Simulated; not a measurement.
# ScGa2S3: one candidate structure, part 2 of 2

Where does ScGa2S3 go from the start given, ScCo3B2 type (P6/mmm, No. 191)?

DFT PBE, scalar-relativistic, plane waves, PAW. Earlier steps stand in the parts before.

## 3. Full relaxation

input.yaml

```yaml
crystal:
  lattice:
    - [6.0281080374, 0.0, 0.0]
    - [-3.0140540187, 5.2204946971, 0.0]
    - [0.0, 0.0, 3.6706227787]
  atoms:
    - { symbol: Sc, position: [0.0, 0.0, 0.0] }
    - { symbol: Ga, position: [0.3333333333, 0.6666666667, 0.0] }
    - { symbol: Ga, position: [0.6666666667, 0.3333333333, 0.0] }
    - { symbol: S, position: [0.5, 0.0, 0.5] }
    - { symbol: S, position: [0.5, 0.5, 0.5] }
    - { symbol: S, position: [0.0, 0.5, 0.5] }
basis:
  ecutwfc: 420
kpoints:
  mp_grid: { grid: [6, 6, 10] }
hamiltonian:
  xc: pbe
scf:
  occupations: { method: gaussian, width: 0.1 }
output:
  forces: true
  stress: true
  eigenvalues: true
relax:
  adjacent_minimum: "off"
  f_tol: 0.01
  max_steps: 80
  cell: { stress_tol: 0.05 }
```

Run with:

```bash
$ dft run input.yaml --threads 1 --pin off --max-ram 2560MiB --backend cpu --events-out ev --progress --plain --runs-dir out
```

The program printed:

```text
Warning: RAYON_NUM_THREADS=1 ignored (pool sized by the plan → 1); use --threads N
Engine: dft, aarch64-unknown-linux-gnu
Pseudopotentials: kind: paw
Pseudopotential: Sc, paw, valence charge 11, recommended cutoff 420 eV (normal), Sc.paw
Pseudopotential: Ga, paw, valence charge 13, recommended cutoff 420 eV (normal), Ga.paw
Pseudopotential: S, paw, valence charge 6, recommended cutoff 420 eV (normal), S.paw
Functional definition: PBE
  parameter kappa = 0.804
  parameter beta = 0.06672455060314922
  exchange = pbe_x(kappa = kappa, mu = beta*pi^2/3)
  correlation = pbe_c(beta = beta)
Crystal: 6 atoms, lattice volume = 115.513 Å³
Basis set: ecut = 420 eV, 2275 PW (Γ), exchange–correlation on 90×90×50 points (8 copies of the dense FFT grid, shifted against one another)
Bands: 34, of which v1, the nominal top of the filled ones, is band 28 counted from 1 (27 counted from 0)
Symmetry: 24 space group operations
Space group: P6/mmm (ITA 191), of the structure as read, at distance tolerance 4.9e-5 Å
k-points: 42 of 360
Non-local potential: Sc, projectors of the file, l = 0: 3, l = 1: 2, l = 2: 3, l = 3: 1
Non-local potential: Ga, projectors of the file, l = 0: 2, l = 1: 2, l = 2: 3, l = 3: 1
Non-local potential: S, projectors of the file, l = 0: 2, l = 1: 2, l = 2: 2
PAW form: soft (Blöchl's): semilocal exchange-correlation on the pseudo side does not see the compensation charge
PAW one-centre angular grid: Sc, 590 points (default); XC on 64 Gauss nodes
PAW one-centre angular grid: Ga, 590 points (default); XC on 64 Gauss nodes
PAW one-centre angular grid: S, 110 points (default); XC on 64 Gauss nodes
Initial density: superposition of atomic densities (neutral atoms: chi_scale 0, normalization atom), corrected by the library's trained network
Initial wavefunctions: pseudopotential atomic-orbital guess
Functional: x = pbe(κ = 0.804, μ = 0.2195149727645171), c = pbe(β = 0.06672455060314922)
SCF iter   1: F=—  HF=-12407.473216 eV  |F-HF|=—  |Δ(HF+E_count)|=         —  Δρ=9.37e-3  dr2=2.97e-1  ethr=1.77e-3  ⟨swp⟩=5.5  Hψ=5921  notcnv=0
preconditioner: auto → Kerker (q_TF=auto, 2.411 Å⁻¹)  [metal: Δε(μ)=0.041 eV  Ē_g=10.831 eV  σ=0.100 eV  W_gap=0.23  n_scr=32 (ndim 8)  ℏωp=23.7 eV  f_vac=0.000  D(μ)=3.99/eV (n_scr^D=32)]
SCF iter   2: F=—  HF=-12407.451210 eV  |F-HF|=—  |Δ(HF+E_count)|=   2.20e-2  Δρ=5.02e-3  dr2=9.41e-2  ethr=5.40e-4  ⟨swp⟩=1.0  Hψ=1764  notcnv=0
SCF iter   3: F=—  HF=-12407.442558 eV  |F-HF|=—  |Δ(HF+E_count)|=   8.65e-3  Δρ=1.08e-3  dr2=1.37e-3  ethr=1.71e-4  ⟨swp⟩=1.5  Hψ=1417  notcnv=0
SCF iter   4: F=—  HF=-12407.442594 eV  |F-HF|=—  |Δ(HF+E_count)|=   3.65e-5  Δρ=4.76e-4  dr2=5.55e-4  ethr=2.49e-6  ⟨swp⟩=2.0  Hψ=2459  notcnv=0
SCF iter   5: F=—  HF=-12407.442467 eV  |F-HF|=—  |Δ(HF+E_count)|=   1.27e-4  Δρ=2.14e-4  dr2=7.59e-5  ethr=1.01e-6  ⟨swp⟩=2.0  Hψ=2061  notcnv=0
SCF iter   6: F=—  HF=-12407.442334 eV  |F-HF|=—  |Δ(HF+E_count)|=   1.34e-4  Δρ=7.18e-5  dr2=7.63e-6  ethr=1.38e-7  ⟨swp⟩=2.3  Hψ=2396  notcnv=0
SCF iter   7: F=—  HF=-12407.442335 eV  |F-HF|=—  |Δ(HF+E_count)|=   1.69e-6  Δρ=1.55e-5  dr2=2.91e-7  ethr=1.39e-8  ⟨swp⟩=2.6  Hψ=2354  notcnv=0
SCF iter   8: F=-12407.442335 eV  HF=-12407.442335 eV  |F-HF|=6.62e-9  |Δ(HF+E_count)|=   1.26e-7  Δρ=3.83e-6  dr2=1.47e-8  ethr=1.82e-10  ⟨swp⟩=7.8  Hψ=5628  notcnv=0
SCF 1 converged in 8 iterations: F = -12407.442335 eV  dr2 = 1.47e-8
relax step   1: F+E_penalty+E_count = -12407.44233534 eV  Δ(F+E_penalty+E_count) = +0.000e0 eV  max|allowed force component| = 7.401e-17 eV/Å  Δτ_max = 0.0000 Å  P = +2.868 GPa  Ω = 115.513 Å³  (8 SCF iters, dr2 threshold 1.00e-7 eV, accepted)
Crystal: 6 atoms, lattice volume = 119.708 Å³
Basis set: ecut = 420 eV, 2339 PW (Γ), exchange–correlation on 90×90×50 points (8 copies of the dense FFT grid, shifted against one another)
Initial density: handed on by an earlier stage of this run
Initial wavefunctions: those handed on with the density
iter 1 solved again at ethr=2.59e-4 eV; its pass at ethr=3.10e-3 eV (dr2=1.42e-1 eV) is discarded
SCF iter   1: F=—  HF=-12408.419693 eV  |F-HF|=—  |Δ(HF+E_count)|=         —  Δρ=8.58e-3  dr2=1.43e-1  ethr=2.59e-4  ⟨swp⟩=1.3  Hψ=8819  notcnv=0
preconditioner: auto → Kerker (q_TF=auto, 2.397 Å⁻¹)  [metal: Δε(μ)=0.004 eV  Ē_g=10.724 eV  σ=0.100 eV  W_gap=0.02  n_scr=32 (ndim 8)  ℏωp=23.3 eV  f_vac=0.000  D(μ)=2.63/eV (n_scr^D=8)]
SCF iter   2: F=—  HF=-12408.397472 eV  |F-HF|=—  |Δ(HF+E_count)|=   2.22e-2  Δρ=5.39e-3  dr2=6.08e-2  ethr=2.59e-4  ⟨swp⟩=1.4  Hψ=1480  notcnv=0
SCF iter   3: F=—  HF=-12408.384525 eV  |F-HF|=—  |Δ(HF+E_count)|=   1.29e-2  Δρ=1.82e-3  dr2=4.43e-3  ethr=1.11e-4  ⟨swp⟩=2.0  Hψ=2644  notcnv=0
SCF iter   4: F=—  HF=-12408.381346 eV  |F-HF|=—  |Δ(HF+E_count)|=   3.18e-3  Δρ=8.86e-4  dr2=1.19e-3  ethr=8.05e-6  ⟨swp⟩=2.6  Hψ=3000  notcnv=0
SCF iter   5: F=—  HF=-12408.381395 eV  |F-HF|=—  |Δ(HF+E_count)|=   4.90e-5  Δρ=2.95e-4  dr2=1.17e-4  ethr=2.17e-6  ⟨swp⟩=2.2  Hψ=2439  notcnv=0
SCF iter   6: F=—  HF=-12408.381227 eV  |F-HF|=—  |Δ(HF+E_count)|=   1.68e-4  Δρ=9.33e-5  dr2=9.12e-6  ethr=2.13e-7  ⟨swp⟩=2.1  Hψ=2583  notcnv=0
SCF iter   7: F=—  HF=-12408.381232 eV  |F-HF|=—  |Δ(HF+E_count)|=   4.75e-6  Δρ=2.23e-5  dr2=6.56e-7  ethr=1.66e-8  ⟨swp⟩=2.0  Hψ=2547  notcnv=0
SCF iter   8: F=-12408.381232 eV  HF=-12408.381232 eV  |F-HF|=8.97e-10  |Δ(HF+E_count)|=   2.47e-7  Δρ=5.33e-6  dr2=2.91e-8  ethr=1.09e-9  ⟨swp⟩=6.7  Hψ=6626  notcnv=0
SCF 2 converged in 8 iterations: F = -12408.381232 eV  dr2 = 2.91e-8
relax step   2: F+E_penalty+E_count = -12408.38123202 eV  Δ(F+E_penalty+E_count) = -9.389e-1 eV  max|allowed force component| = 7.401e-17 eV/Å  Δτ_max = 0.0000 Å  P = +0.479 GPa  Ω = 119.708 Å³  energy of the carried Pulay correction = -7.711e-4 eV  (8 SCF iters, dr2 threshold 6.00e-7 eV, accepted)
Crystal: 6 atoms, lattice volume = 119.554 Å³
Basis set: ecut = 420 eV, 2351 PW (Γ), exchange–correlation on 90×90×50 points (8 copies of the dense FFT grid, shifted against one another)
iter 1 solved again at ethr=1.62e-4 eV; its pass at ethr=3.10e-3 eV (dr2=8.91e-2 eV) is discarded
SCF iter   1: F=—  HF=-12408.734629 eV  |F-HF|=—  |Δ(HF+E_count)|=         —  Δρ=6.64e-3  dr2=8.95e-2  ethr=1.62e-4  ⟨swp⟩=1.8  Hψ=9496  notcnv=0
preconditioner: auto → Kerker (q_TF=auto, 2.397 Å⁻¹)  [metal: Δε(μ)=0.021 eV  Ē_g=10.796 eV  σ=0.100 eV  W_gap=0.12  n_scr=32 (ndim 8)  ℏωp=23.3 eV  f_vac=0.000  D(μ)=3.46/eV (n_scr^D=32)]
SCF iter   2: F=—  HF=-12408.725833 eV  |F-HF|=—  |Δ(HF+E_count)|=   8.80e-3  Δρ=3.96e-3  dr2=3.81e-2  ethr=1.62e-4  ⟨swp⟩=1.3  Hψ=1551  notcnv=0
SCF iter   3: F=—  HF=-12408.719683 eV  |F-HF|=—  |Δ(HF+E_count)|=   6.15e-3  Δρ=7.72e-4  dr2=7.87e-4  ethr=6.92e-5  ⟨swp⟩=2.1  Hψ=2067  notcnv=0
SCF iter   4: F=—  HF=-12408.719889 eV  |F-HF|=—  |Δ(HF+E_count)|=   2.07e-4  Δρ=3.92e-4  dr2=1.75e-4  ethr=1.43e-6  ⟨swp⟩=2.7  Hψ=3290  notcnv=0
SCF iter   5: F=—  HF=-12408.719754 eV  |F-HF|=—  |Δ(HF+E_count)|=   1.35e-4  Δρ=1.45e-4  dr2=3.50e-5  ethr=3.18e-7  ⟨swp⟩=3.0  Hψ=2762  notcnv=0
SCF iter   6: F=—  HF=-12408.719759 eV  |F-HF|=—  |Δ(HF+E_count)|=   4.47e-6  Δρ=4.52e-5  dr2=4.89e-6  ethr=6.37e-8  ⟨swp⟩=2.0  Hψ=2457  notcnv=0
SCF iter   7: F=-12408.719759 eV  HF=-12408.719759 eV  |F-HF|=1.02e-7  |Δ(HF+E_count)|=   6.27e-7  Δρ=1.30e-5  dr2=3.54e-7  ethr=1.09e-9  ⟨swp⟩=6.8  Hψ=8610  notcnv=0
SCF 3 converged in 7 iterations: F = -12408.719759 eV  dr2 = 3.54e-7
relax step   3: F+E_penalty+E_count = -12408.71975906 eV  Δ(F+E_penalty+E_count) = -3.385e-1 eV  max|allowed force component| = 1.850e-17 eV/Å  Δτ_max = 0.0000 Å  P = +1.048 GPa  Ω = 119.554 Å³  energy of the carried Pulay correction = -6.779e-4 eV  (7 SCF iters, dr2 threshold 6.00e-7 eV, accepted)
[... 11 lines left out ...]
relax step   4: F+E_penalty+E_count = -12408.73364006 eV  Δ(F+E_penalty+E_count) = -1.388e-2 eV  max|allowed force component| = 1.850e-17 eV/Å  Δτ_max = 0.0000 Å  P = +0.644 GPa  Ω = 120.692 Å³  energy of the carried Pulay correction = -8.897e-4 eV  (6 SCF iters, dr2 threshold 6.00e-7 eV, accepted)
[... 11 lines left out ...]
relax step   5: F+E_penalty+E_count = -12408.73603165 eV  Δ(F+E_penalty+E_count) = -2.392e-3 eV  max|allowed force component| = 3.701e-17 eV/Å  Δτ_max = 0.0000 Å  P = +0.097 GPa  Ω = 121.780 Å³  energy of the carried Pulay correction = -1.103e-3 eV  (6 SCF iters, dr2 threshold 6.00e-7 eV, accepted)
[... 11 lines left out ...]
relax step   6: F+E_penalty+E_count = -12408.73605913 eV  Δ(F+E_penalty+E_count) = -2.748e-5 eV  max|allowed force component| = 1.773e-17 eV/Å  Δτ_max = 0.0000 Å  P = +0.003 GPa  Ω = 121.975 Å³  energy of the carried Pulay correction = -1.141e-3 eV  (6 SCF iters, dr2 threshold 5.42e-8 eV, accepted)
[... 13 lines left out ...]
relax step   7: F+E_penalty+E_count = -12408.73906015 eV  Δ(F+E_penalty+E_count) = -3.001e-3 eV  max|allowed force component| = 1.850e-17 eV/Å  Δτ_max = 0.0000 Å  P = +0.038 GPa  Ω = 121.975 Å³  stress off target by 6.05e-2 GPa  SCF on the basis re-selected at this cell (its energy is not comparable with the rows above)  (8 SCF iters)
[... 12 lines left out ...]
relax step   8: F+E_penalty+E_count = -12408.73906055 eV  Δ(F+E_penalty+E_count) = -3.907e-7 eV  max|allowed force component| = 3.161e-17 eV/Å  Δτ_max = 0.0000 Å  P = +0.002 GPa  Ω = 122.066 Å³  energy of the carried Pulay correction = -1.877e-5 eV  (6 SCF iters, dr2 threshold 9.14e-9 eV, accepted)
iter 1 solved again at ethr=1.09e-7 eV; its pass at ethr=3.10e-3 eV (dr2=5.97e-5 eV) is discarded
SCF iter   1: F=—  HF=-12408.738909 eV  |F-HF|=—  |Δ(HF+E_count)|=         —  Δρ=4.88e-5  dr2=6.49e-8  ethr=1.09e-7  ⟨swp⟩=2.6  Hψ=9273  notcnv=0
preconditioner: auto → Kerker (q_TF=auto, 2.389 Å⁻¹)  [metal: Δε(μ)=0.015 eV  Ē_g=10.786 eV  σ=0.100 eV  W_gap=0.08  n_scr=32 (ndim 8)  ℏωp=23.0 eV  f_vac=0.000  D(μ)=3.90/eV (n_scr^D=32)]
SCF iter   2: F=—  HF=-12408.739066 eV  |F-HF|=—  |Δ(HF+E_count)|=   1.57e-4  Δρ=2.47e-5  dr2=1.61e-8  ethr=1.18e-10  ⟨swp⟩=2.0  Hψ=2362  notcnv=0
SCF iter   3: F=—  HF=-12408.739076 eV  |F-HF|=—  |Δ(HF+E_count)|=   9.72e-6  Δρ=1.95e-6  dr2=2.68e-10  ethr=2.92e-11  ⟨swp⟩=2.0  Hψ=2568  notcnv=0
iter 4 did not close the SCF: its close was put off for the readings that it lacked (scf_convergence_deferred on its scf_iter line)
SCF iter   4: F=-12408.739076 eV  HF=-12408.739076 eV  |F-HF|=4.91e-11  |Δ(HF+E_count)|=   5.87e-8  Δρ=2.56e-7  dr2=5.66e-11  ethr=1.00e-12  ⟨swp⟩=2.0  Hψ=2389  notcnv=0
iter 5 did not close the SCF: its close was put off for the readings that it lacked (scf_convergence_deferred on its scf_iter line)
SCF iter   5: F=-12408.739076 eV  HF=-12408.739076 eV  |F-HF|=5.46e-12  |Δ(HF+E_count)|=  5.46e-12  Δρ=1.35e-7  dr2=2.27e-11  ethr=1.00e-12  ⟨swp⟩=1.0  Hψ=1428  notcnv=0
iter 6 did not close the SCF: its close was put off for the readings that it lacked (scf_convergence_deferred on its scf_iter line)
SCF iter   6: F=-12408.739076 eV  HF=-12408.739076 eV  |F-HF|=1.27e-11  |Δ(HF+E_count)|=  7.28e-12  Δρ=5.64e-8  dr2=5.65e-12  ethr=1.00e-12  ⟨swp⟩=1.0  Hψ=1428  notcnv=0
iter 7 did not close the SCF: its close was put off for the readings that it lacked (scf_convergence_deferred on its scf_iter line)
SCF iter   7: F=-12408.739076 eV  HF=-12408.739076 eV  |F-HF|=1.82e-12  |Δ(HF+E_count)|=  5.46e-12  Δρ=2.10e-8  dr2=6.50e-13  ethr=1.00e-12  ⟨swp⟩=1.0  Hψ=1428  notcnv=0
SCF iter   8: F=-12408.739076 eV  HF=-12408.739076 eV  |F-HF|=3.64e-12  |Δ(HF+E_count)|=  1.82e-12  Δρ=9.75e-9  dr2=1.39e-13  ethr=1.00e-12  ⟨swp⟩=1.5  Hψ=3059  notcnv=0
SCF 9 converged in 8 iterations: F = -12408.739076 eV  dr2 = 1.39e-13
relax step   9: F+E_penalty+E_count = -12408.73907591 eV  Δ(F+E_penalty+E_count) = -1.537e-5 eV  max|allowed force component| = 1.850e-17 eV/Å  Δτ_max = 0.0000 Å  P = +0.002 GPa  Ω = 122.066 Å³  stress off target by 2.35e-3 GPa  SCF on the basis re-selected at this cell (its energy is not comparable with the rows above)  (8 SCF iters)
basis re-selected at this cell: Δ(F+E_penalty+E_count) = -1.537e-5 eV, ΔP = -0.000 GPa vs the last step (what re-selecting the basis moved, of the pressure what is left beyond the Pulay correction that the steps carried, after the strain that the cell walked since its last selection, with what the two solves' SCF thresholds leave and, on support functions, any second-order correction that the steps lacked; it is no measure of the basis error at this ecutwfc). This SCF's stress stands 2.35e-3 GPa from its target on what of the cell is left free (relax.cell.stress_tol is 5.00e-2 GPa) and its largest allowed force component is 1.85e-17 eV/Å (relax.f_tol is 1.00e-2 eV/Å): within both
SCF converged after 8 iterations
Free energy (F): -12408.739076 eV
Harris-Foulkes:  -12408.739076 eV  (|F-HF|=3.64e-12)
Internal energy: -12408.719557 eV  (E = F + TS)
E sigma→0 (E₀):  -12408.729316 eV
Entropy (-TS):   -0.019519 eV (-3.253 meV/atom)
Fermi energy:    8.591808 eV
--- Per-component energies (eV) ---
  E_band       = -273.875868
  E_kinetic    = 809.570139
  E_local      = -5525.978650  (includes V_loc(G=0)·N_el)
  E_nonlocal   = 1021.587168
  E_hartree    = 2441.773529
  E_xc         = -532.405891
  E_vxc        = -505.650328  (∫ρ·V_xc dr)
  E_paw        = -6736.021396  (= ΣΔE_a)
  E_vpaw       = -956.951023  (= ΣTr[D̂ρ^β])
  E_aug_tail   = -0.000231  (compensation charges beyond the density's cutoff)
  E_ewald      = -3887.244223
  E_smearing   = -0.019519  (= −TS)
  E_closure    = -0.000000  (closes the sum)
  Σ components = -12408.739076   (vs F -12408.739076, Δ=0.00e0)
--- Forces (eV/Å), atoms counted from 1 ---
  atom   1  Sc     0.00000000     0.00000000     0.00000000
  atom   2  Ga     0.00000000     0.00000000     0.00000000
  atom   3  Ga     0.00000000    -0.00000000    -0.00000000
  atom   4  S      0.00000000     0.00000000     0.00000000
  atom   5  S      0.00000000     0.00000000     0.00000000
  atom   6  S      0.00000000    -0.00000000     0.00000000
  max |Σ_I F_I| component: 6.94e-18 eV/Å
--- Stress (GPa, compression-positive) ---
        0.002345       0.000000       0.000000
        0.000000       0.002345       0.000000
        0.000000       0.000000       0.000325
  P = ⅓ Tr σ = 0.0017 GPa (0.017 kbar)
--- Band table (eV; the first three rows and the last of 42) ---
  k-point 0: bands = ["-42.7775", "-21.4923", "-21.4923", "-20.9979", "-6.8662", "-6.7416", "-6.7416", "-6.6722", "-6.6209", "-6.6209", "-6.6150", "-6.6150", "-6.5952", "-6.5952", "-6.3787", "-4.5278", "-4.5278", "-0.7302", "3.1214", "3.1214", "5.7723", "6.5291", "6.6512", "6.6512", "7.0189", "7.0918", "7.4832", "7.4832", "8.6538", "8.6538", "8.7678", "9.8772", "9.8772", "12.0097"]
  k-point 1: bands = ["-42.7761", "-21.4907", "-21.4907", "-21.0143", "-6.8085", "-6.7543", "-6.7543", "-6.6572", "-6.6283", "-6.6283", "-6.6140", "-6.6140", "-6.6035", "-6.6035", "-6.3288", "-4.4280", "-4.4280", "-0.6112", "3.2297", "3.2297", "4.4992", "6.7145", "6.7145", "6.7507", "6.7507", "6.8056", "7.1464", "7.9790", "8.7981", "8.7981", "8.8785", "9.7779", "9.7779", "10.2209"]
  k-point 2: bands = ["-42.7722", "-21.4866", "-21.4866", "-21.0570", "-6.7928", "-6.7928", "-6.6912", "-6.6371", "-6.6371", "-6.6266", "-6.6266", "-6.6184", "-6.6096", "-6.6096", "-6.1398", "-4.1558", "-4.1558", "-0.2545", "2.8240", "3.5386", "3.5386", "5.4233", "5.4233", "6.8898", "6.8898", "7.2957", "7.3775", "8.0602", "8.9074", "8.9580", "8.9580", "9.3151", "9.5495", "9.5495"]
  k-point 41: bands = ["-42.7621", "-21.4758", "-21.4758", "-21.1673", "-6.9020", "-6.8155", "-6.8155", "-6.6780", "-6.6440", "-6.6203", "-6.6203", "-6.5899", "-6.5283", "-6.5283", "-4.3837", "-4.3837", "-3.3127", "0.7442", "0.7442", "2.8039", "3.7430", "3.7430", "5.1682", "6.3473", "6.3473", "6.8054", "7.1120", "7.1120", "8.7515", "8.7515", "8.8135", "9.0630", "9.0630", "11.1253"]
--- Relaxed structure (7 steps of the walk, 7 accepted, 2 SCFs on fresh bases) ---
  F+E_penalty+E_count = -12408.73907591 eV   max|allowed force component| = 1.850e-17 eV/Å   (the final SCF, on the basis selected at the relaxed cell)
  cell:  # Å, volume = 122.0660 Å³
    - [6.534338308258552, -9.535365771950379e-34, 0.0]
    - [-3.267169154129276, 5.658902971873738, 0.0]
    - [0.0, 0.0, 3.3011162687556244]
  atoms:
    - { symbol: Sc, position: [2.2768286207030472e-35, 2.9541191660158897e-35, 0.0] }
    - { symbol: Ga, position: [0.33333333333333326, 0.6666666666666666, 0.0] }
    - { symbol: Ga, position: [0.6666666666666667, 0.3333333333333332, 0.0] }
    - { symbol: S, position: [0.5, -6.77318809157225e-35, 0.5] }
    - { symbol: S, position: [0.49999999999999994, 0.4999999999999999, 0.5] }
    - { symbol: S, position: [-5.551115123125783e-17, 0.4999999999999999, 0.5] }
```

Run time: 84 s. Hardware: 1 thread of Arm Neoverse V2, shared host; peak memory 0.48 GiB.

The steps of the relaxation:

| step | E - E(step 1) (eV/cell) | largest force component (eV/Å) | pressure (GPa) | volume (Å³) |
| --- | --- | --- | --- | --- |
| 1 | 0.0000 | 0.0000 | 2.87 | 115.51 |
| 2 | -0.9389 | 0.0000 | 0.48 | 119.71 |
| 3 | -1.2774 | 0.0000 | 1.05 | 119.55 |
| 4 | -1.2913 | 0.0000 | 0.64 | 120.69 |
| 5 | -1.2937 | 0.0000 | 0.10 | 121.78 |
| 6 | -1.2937 | 0.0000 | 0.00 | 121.97 |
| 7 | -1.2967 | 0.0000 | 0.04 | 121.97 |
| 8 | -1.2967 | 0.0000 | 0.00 | 122.07 |
| 9 | -1.2967 | 0.0000 | 0.00 | 122.07 |

Step 1 is the start. Steps 7, 9 each repeat the geometry before them on a plane-wave basis chosen anew, so the energy can jump there without any move.

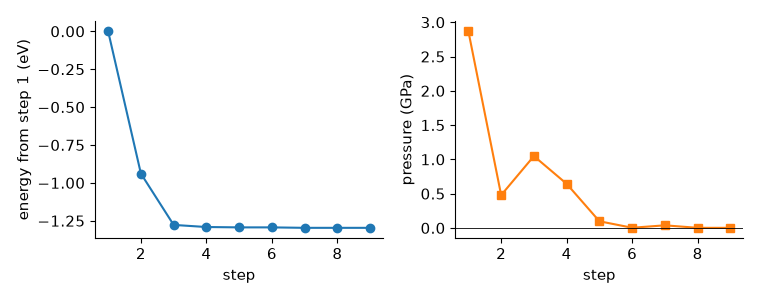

Energy and pressure along the relaxation.

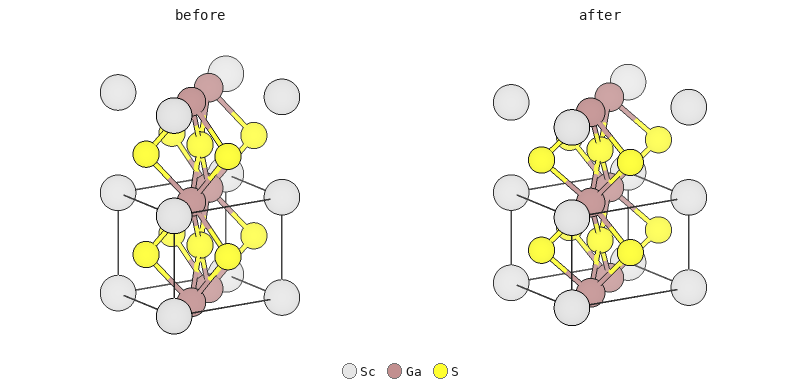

Before and after, at one scale.

|  | before | after | change |
| --- | --- | --- | --- |
| a (Å) | 6.028 | 6.534 | +8.4 % |
| b (Å) | 6.028 | 6.534 | +8.4 % |
| c (Å) | 3.671 | 3.301 | -10.1 % |
| volume (Å³/atom) | 19.25 | 20.34 | +5.7 % |
| shortest distance (Å) | 2.529 | 2.506 | -0.9 % |
| space group (0.01 Å) | P6/mmm | P6/mmm | same |

The run keeps the 24 symmetry operations of the start, so it could not have lowered the symmetry.

## 4. Results

The summary covers parts 1 to 2. Changes of volume or cell count from the first structure of part 1.

Formation energies count from the elements, computed with the same settings in runs not shown here.

```
                          quantity                                                                       value
                              cell  a = 6.534 Å, b = 6.534 Å, c = 3.301 Å, α = 90.00°, β = 90.00°, γ = 120.00°
                       space group                                                            P6/mmm (No. 191)
                            volume                                                               20.34 Å³/atom
                   gap on the mesh                                                                none (metal)
formation energy from the elements                                                              -0.117 eV/atom
```

In words: The space group stayed P6/mmm, and from the first guess the volume went from 19.25 to 20.34 Å³/atom. With -0.12 eV/atom it lies under the elements, which doesn't yet make it stable against other compounds of them. The final runs have no spin polarisation, so a magnetic state may lie lower.
